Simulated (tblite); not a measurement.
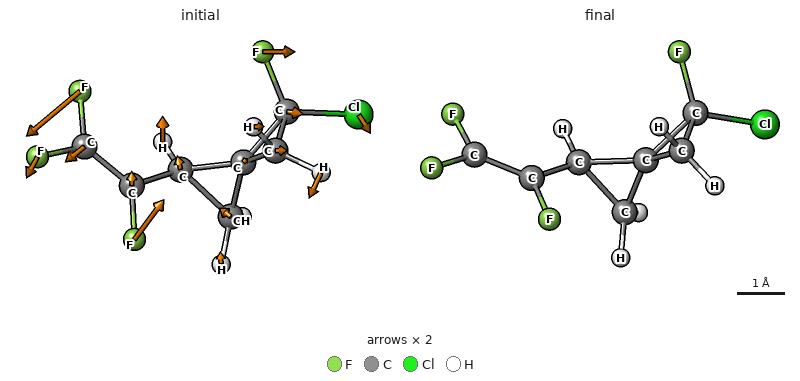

The structure of C₇H₅ClF₄ before (left) and after (right) a relaxation, at one scale. The orange arrows give the displacements, magnified 2 times.

Style: ball-and-stick. Shown at a tilt.

These are results of GFN2-xTB geometry optimisation, gas phase in tblite, not measurements. 

**What changed between the two?**

The largest move after the best rigid fit is that of an F atom, 0.80 Å. Largest moves by element: F 0.80 Å, H 0.32 Å, C 0.29 Å, Cl 0.25 Å. Some distances before and after: C–C 1.406 → 1.491 Å, C–C 1.424 → 1.494 Å, C–F 1.397 → 1.329 Å, C–H 1.137 → 1.080 Å. Among the angles between lasting bonds that change: C–C–H 126.8° → 117.8°, C–C–H 109.2° → 118.3°, C–C–H 126.8° → 118.7°. Among other motions, torsion angles change about C–C by about 30°. After 79 geometry steps the energy has fallen by 92.0 kJ/mol.

Cost: the GFN2-xTB geometry optimisation behind this (17 atoms in its input) took 0.62 s (wall time) on 2 threads of Intel Xeon Platinum 8488C, with a peak memory of 0.18 GiB. The host was shared, so the time is rough.
